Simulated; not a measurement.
**ZrMn2: a trial structure relaxed**

Aim: relax ZrMn2 from this start, rutile type (P4_2/mnm, No. 136), and see where it ends.

Computed with an electronic-structure code (DFT PBE, scalar-relativistic, plane waves, PAW, unless a step's input says otherwise).

1 further run of the same task is left out (it didn't finish).

## Step 1: The starting structure

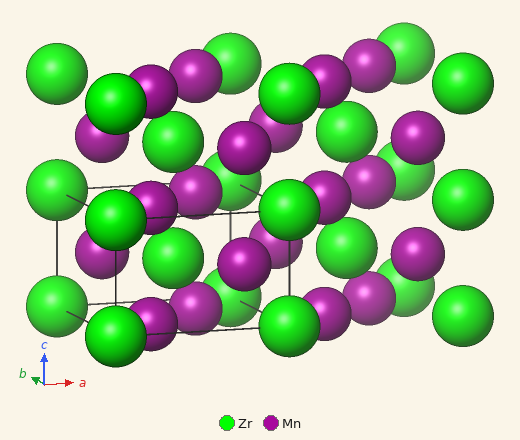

Start, viewed slightly off an axis; zirconium green, manganese purple. 2×1×2 cells are drawn. Atoms on the faces are drawn again on the opposite ones.

As a file:

```
Zr Mn
1.0
     5.17221    0.00000    0.00000
     0.00000    5.17221    0.00000
     0.00000    0.00000    3.33143
Zr Mn
2 4
Direct
  0.00000 0.00000 0.00000
  0.50000 0.50000 0.50000
  0.30600 0.30600 0.00000
  0.19400 0.80600 0.50000
  0.69400 0.69400 0.00000
  0.80600 0.19400 0.50000
```

## Step 2: Probe: one point at the start

input.yaml reads:

```yaml
crystal:
  lattice:
    - [5.1722140063, 0.0, 0.0]
    - [0.0, 5.1722140063, 0.0]
    - [0.0, 0.0, 3.3314282204]
  atoms:
    - { symbol: Zr, position: [0.0, 0.0, 0.0] }
    - { symbol: Zr, position: [0.5, 0.5, 0.5] }
    - { symbol: Mn, position: [0.306, 0.306, 0.0], spin: 4.0 }
    - { symbol: Mn, position: [0.194, 0.806, 0.5], spin: 4.0 }
    - { symbol: Mn, position: [0.694, 0.694, 0.0], spin: 4.0 }
    - { symbol: Mn, position: [0.806, 0.194, 0.5], spin: 4.0 }
basis:
  ecutwfc: 420
kpoints:
  mp_grid: { grid: [4, 4, 6] }
hamiltonian:
  xc: pbe
scf:
  occupations: { method: gaussian, width: 0.1 }
  lower_state_search: "off"
output:
  forces: true
  stress: true
  eigenvalues: true
  populations: true
magnetization:
  spin_polarized: true
```

Run with:

```
$ dft run input.yaml --threads 1 --pin off --max-ram 2560MiB --backend cpu --events-out ev --progress --plain --runs-dir out
```

Output (excerpt; [...] marks lines left out):

```text
[...]
SCF converged after 12 iterations
Magnetization: 7.8870 μB (45.9435 up, 38.0565 down)
Absolute magnetization: 9.6519 μB (∫|ρ↑−ρ↓|, with the PAW one-centre terms)
Spin contamination: 0.4113 ħ² per cell (⟨S²⟩ above its minimum at these occupations)
Per-site moments (μB) at R_I (Å): [(-0.23683319280264603, 0.902636795726506), (-0.23683319280264575, 0.902636795726506), (2.0364749251508183, 0.902636795726506), (2.0364749251508183, 0.902636795726506), (2.0364749251508183, 0.902636795726506), (2.0364749251508183, 0.902636795726506)]
Free energy (F): -23949.244654 eV
[...]
E sigma→0 (E₀):  -23949.234602 eV
Entropy (-TS):   -0.020105 eV (-3.351 meV/atom)
Fermi energy:    16.851452 eV
[...]
  atom   4  Mn     1.09255951    -1.09255951     0.00000000
  atom   5  Mn     1.09255951     1.09255951     0.00000000
  atom   6  Mn    -1.09255951     1.09255951     0.00000000
[...]
--- Stress (GPa, compression-positive) ---
       34.253410       0.000000       0.000000
        0.000000      34.253410       0.000000
        0.000000       0.000000      62.841473
  P = ⅓ Tr σ = 43.7828 GPa (437.828 kbar)
--- Band table (eV; the first three rows and the last of 48) ---
[...]
--- Löwdin populations: 6 sites ---
  site symbol       q [e]    m [muB]
     0     Zr     12.2549    -0.6173
     1     Zr     12.2549    -0.6173
     2     Mn     14.7659     2.2890
     3     Mn     14.7659     2.2890
     4     Mn     14.7659     2.2890
     5     Mn     14.7659     2.2890
  spilling = 0.005076 (of n_electrons = 84.000000)
```

Wall time 14 s (1 thread of INTEL XEON PLATINUM 8581C at 2.10GHz (Emerald Rapids), shared host); peak memory 0.54 GiB.

By site:

```tsv
atom	moment in the atom's sphere (μB)	Löwdin electrons
Zr1	-0.24	12.26
Zr2	-0.24	12.26
Mn3	2.04	14.77
Mn4	2.04	14.77
Mn5	2.04	14.77
Mn6	2.04	14.77
```

The Löwdin counts miss 0.43 of the 84 electrons, which the atomic orbitals do not span, so they are no charges.

The probe gives pressure 43.8 GPa, largest force 1.55 eV/Å, gap on this mesh none (metal). Stress or forces are large, so a loose relaxation on a coarse mesh comes first.

(Part 1 of 3 ends here.)
